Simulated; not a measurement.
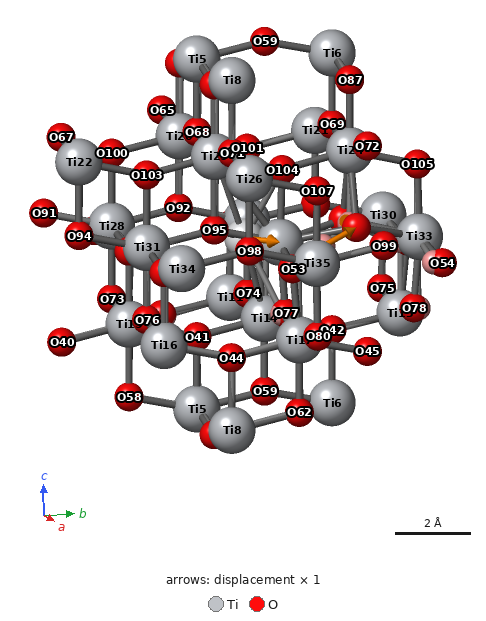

A relaxation of a defect cell of composition Ti36O73. The starting structure is drawn faded, the final one solid; orange arrows show the displacements, at their true length.

A ball-and-stick model of the atoms within 5.8 Å of the atom that moves most (axes of the cell of the calculation (origin shifted)), seen slightly off an axis.

These are results of an electronic-structure code, DFT, PBEsol, PAW, plane waves, not measurements. Set-up: plane-wave cutoff 420 eV; k-point mesh 1 × 1 × 1; mesh shifted by (0.25, 0.25, 0.25); no spin polarisation; atoms relaxed in a fixed cell; force threshold 0.03 eV/Å; at most 80 steps.

### Describe the change and its energy.

Over 13 geometry steps the energy falls by 19.182 eV per cell of the calculation. Largest force component: 22 eV/Å at the start, 0.011 eV/Å at the end. The largest move is that of a Ti atom, 1.16 Å along [1 1 0]. By element the largest moves are Ti 1.16 Å, O 1.07 Å. The lattice vectors keep their values. Near-neighbour distances that change, for instance: O–O 1.429 → 2.549 Å, O–Ti 2.872 → 1.964 Å, O–Ti 2.990 → 2.116 Å, O–Ti 2.875 → 2.115 Å. New near contacts form, among them: O–Ti (2.75 → 2.12 Å), O–Ti (2.87 → 1.96 Å), O–Ti (2.88 → 2.12 Å), O–Ti (2.99 → 2.12 Å). Near contacts open, among them: O–O (1.43 → 2.55 Å). Among the angles between lasting bonds that change: O–Ti–O 170.1° → 88.6°, Ti–O–O 128.5° → 70.1°, O–Ti–O 117.2° → 173.7°. The run took 14 s on 1 × NVIDIA GB200 with 8 threads of Arm Neoverse-V2, peak memory 2 GiB.
